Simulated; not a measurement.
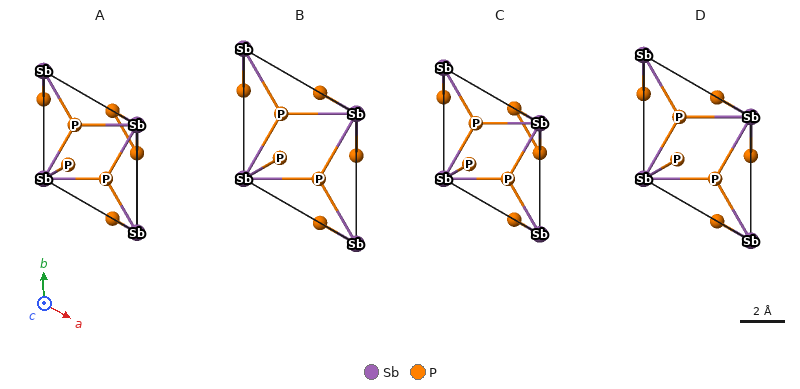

4 geometries from one relaxation of crystalline SbP5 (a generated structure, set up in P-62m) (coarse preliminary run), in shuffled order. The picture is a ball-and-stick view of the cell of the calculation, seen along the c axis.

Level of theory: DFT PBE, scalar-relativistic, plane waves, PAW. Settings: plane-wave cutoff 420 eV; k-point mesh 3 × 3 × 4; occupations gaussian; smearing width 0.1 eV; no spin polarisation; cell and atoms relaxed; force threshold 0.04 eV/Å; at most 70 steps.

> Put them in the order of the run, from the start to the converged end.

B, D, C, A. They are steps 0, 1, 3, 9, at +6.167 eV per cell of the calculation, +3.847 eV per cell of the calculation, +0.256 eV per cell of the calculation relative to the last. The energy falls by 6.167 eV per cell of the calculation in 7 accepted moves (9 points after the start). The largest force component goes from 0.51 to 0.013 eV/Å. The pressure goes from −14.94 to 0.12 GPa. The line search rejected the trial step at point 4 of the run, counted from 0. At 1 point the geometry stayed and the basis and grid were re-selected for the new cell (energy shift of 3.4 meV per cell of the calculation at most each time). The largest moves relative to the cell, 0.30 Å, are those of P atoms. Sb stays in place. Cell: a = b 5.975 → 4.949 Å (−17.2 %), c 5.617 → 5.341 Å (−4.9 %). Volume −34.8 %. Near-neighbour distances that change, for instance: P–P 3.331 → 2.247 Å, P–Sb 3.450 → 2.857 Å, P–P 3.450 → 2.857 Å, P–Sb 3.404 → 2.969 Å. The space group stays P-62m (No. 189).

The PBE cell relaxation behind this (6 atoms in its input) took 41 s on one thread of Intel Xeon at 2.7 GHz, with a peak memory of 0.4 GiB. Command: `dft run input.yaml --threads 1 --pin off --max-ram 2560MiB --backend cpu --events-out ev --progress --plain --runs-dir out`. The host was shared, and the program was a development build.
